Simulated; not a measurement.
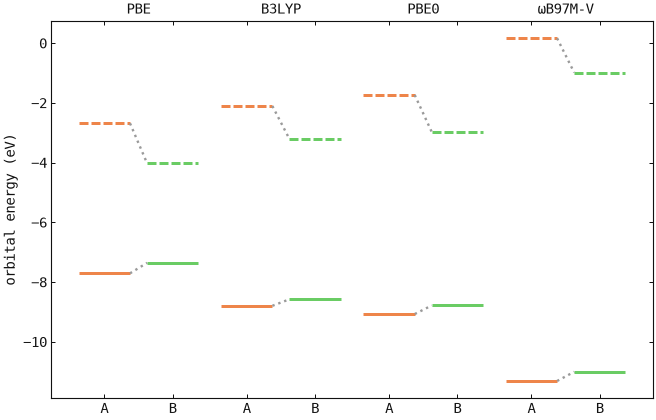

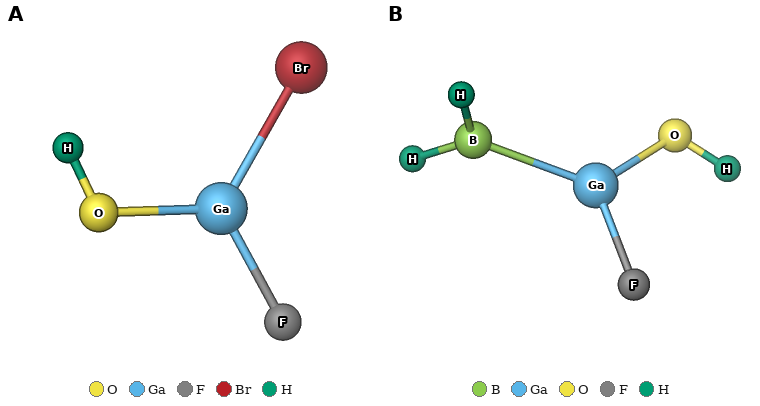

One change: A, GaHOBrF (SMILES [OH][Ga]([F])[Br]), becomes B, GaBH₃OF (SMILES [BH2][Ga]([OH])[F]). Br on Ga is replaced by BH₂. HOMO (solid) and LUMO (dashed) computed in def2-TZVPP at PBE0-D4/def2-TZVP geometries, both minima by their frequencies, gas phase. Empty levels above zero depend strongly on the basis.

Question: What does the change do to HOMO and LUMO?

Answer: PBE: the HOMO rises by 0.35 eV, the LUMO falls by 1.34 eV, and the separation goes from 5.02 to 3.33 eV. B3LYP: the HOMO rises by 0.22 eV, the LUMO falls by 1.11 eV, and the separation goes from 6.69 to 5.37 eV. PBE0: the HOMO rises by 0.29 eV, the LUMO falls by 1.25 eV, and the separation goes from 7.34 to 5.80 eV. ωB97M-V: the HOMO rises by 0.31 eV, the LUMO falls by 1.15 eV, and the separation goes from 11.48 to 10.02 eV.

Question: Do the functionals agree on the effect?

Answer: They agree on the direction for both levels; the HOMO shift lies between 0.22 and 0.35 eV and the LUMO shift between −1.34 and −1.11 eV, while the separations themselves differ by up to 6.7 eV between functionals.
